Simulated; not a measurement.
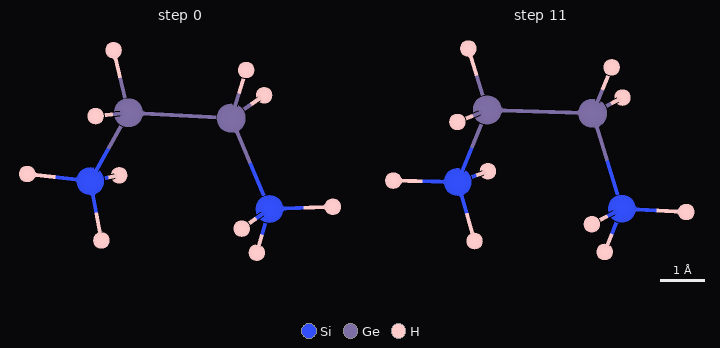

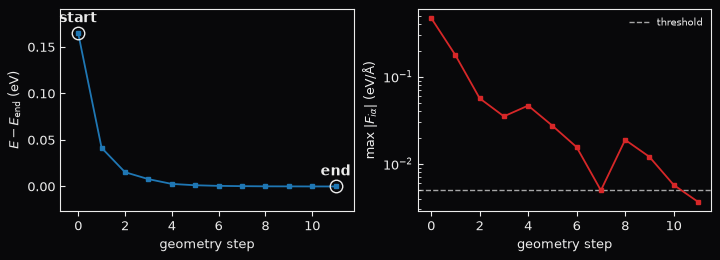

First and last geometry of a relaxation of Ge2Si2H10, with the history of the run. Style: ball-and-stick. Shown at a tilt.

The start comes from GFN2-xTB.

Theory: RKS PBE0-D4/def2-TZVP.

Input
```yaml
crystal:
  periodic: [false, false, false]
  atoms:
    - {symbol: Si, position_ang: [-1.901840, 1.724510, -0.447790]}
    - {symbol: Ge, position_ang: [-0.379420, 0.992340, 1.173870]}
    - {symbol: Ge, position_ang: [1.473750, -0.363450, 0.451260]}
    - {symbol: Si, position_ang: [1.011290, -2.235930, -0.874800]}
    - {symbol: H, position_ang: [-2.440230, 0.566630, -1.167310]}
    - {symbol: H, position_ang: [-3.017770, 2.463980, 0.139580]}
    - {symbol: H, position_ang: [-1.230920, 2.587340, -1.422060]}
    - {symbol: H, position_ang: [-1.104430, 0.206730, 2.253330]}
    - {symbol: H, position_ang: [0.150960, 2.139130, 2.015320]}
    - {symbol: H, position_ang: [2.440670, 0.561780, -0.267780]}
    - {symbol: H, position_ang: [2.321100, -0.717980, 1.659870]}
    - {symbol: H, position_ang: [0.149870, -3.173160, -0.151280]}
    - {symbol: H, position_ang: [2.227980, -2.938740, -1.278280]}
    - {symbol: H, position_ang: [0.298980, -1.813180, -2.083920]}
basis:
  gaussian: {orbitals: def2-TZVP}
hamiltonian: {xc: pbe0, dispersion: d4}
relax: {f_tol: 0.005, max_steps: 150}
```

Run as
```bash
dft run in.yaml --threads 4 --pin off --events-out ev --progress --plain --max-ram 11315MiB
```

Did the run converge, and what did it change?

Answer. It converged. The largest move after the best rigid fit is that of H14, 0.31 Å. Largest moves by element: H 0.31 Å, Si 0.18 Å, Ge 0.15 Å. Among the contacts that change: Ge3–Si4 2.341 → 2.378 Å, Si1–H6 1.462 → 1.487 Å, Si1–H5 1.466 → 1.487 Å, Ge2–H8 1.519 → 1.541 Å. Among the angles between lasting bonds that change: H8–Ge2–H9 99.4° → 107.8°, Si1–Ge2–Ge3 118.0° → 110.0°. After 11 geometry steps the energy has fallen by 0.165 eV. The largest force component goes from 0.47 to 0.0037 eV/Å. The forces were under the threshold at step 7 (counted from 0), but the run went on from there. Cost: 65 s on 4 threads of Arm Neoverse V2 (shared host).

```csv
step,"E − E(0), eV","largest force component, eV/Å"
0,0.0000,0.4732
1,-0.1232,0.1772
2,-0.1494,0.0566
3,-0.1569,0.0351
4,-0.1620,0.0467
5,-0.1635,0.0274
6,-0.1641,0.0156
7,-0.1645,0.0050
8,-0.1646,0.0189
9,-0.1647,0.0121
10,-0.1648,0.0057
11,-0.1648,0.0037
```
